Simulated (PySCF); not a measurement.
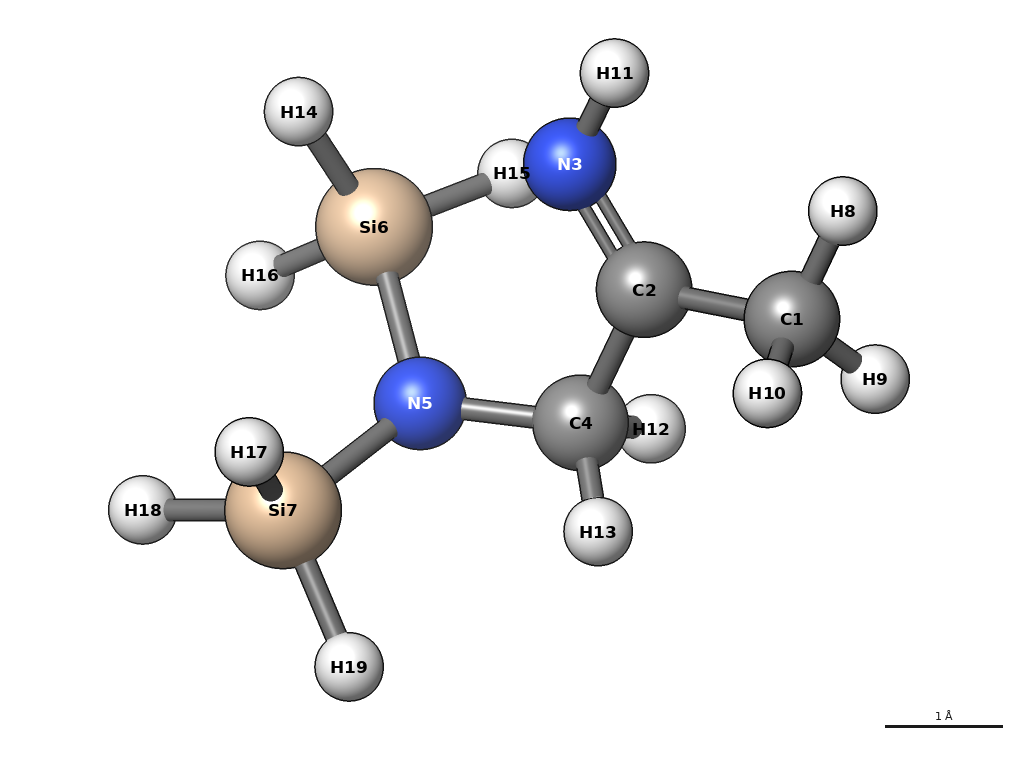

Geometry: an end point of a reaction path computed with GFN2-xTB.

Give these bond angles: C1–C2–N3, C1–C2–C4, C2–C1–H8, C2–C1–H9, C2–C1–H10, N3–C2–C4, C4–N5–Si7, N5–C4–H12, N5–C4–H13, N5–Si6–H14, N5–Si6–H16, N5–Si7–H19.

```csv
angle,degrees
C1–C2–N3,126.5
C1–C2–C4,116.6
C2–C1–H8,111.3
C2–C1–H9,110.3
C2–C1–H10,109.2
N3–C2–C4,116.8
C4–N5–Si7,118.3
N5–C4–H12,109.2
N5–C4–H13,110.9
N5–Si6–H14,115.9
N5–Si6–H16,102.1
N5–Si7–H19,105.7
```

The PBE0/pcSseg-1 NMR shielding run behind this (19 atoms in its input) took 74 s of wall time on one thread of Intel Xeon at 2.5 GHz, with a peak memory of 0.87 GiB. The host was shared with other jobs.
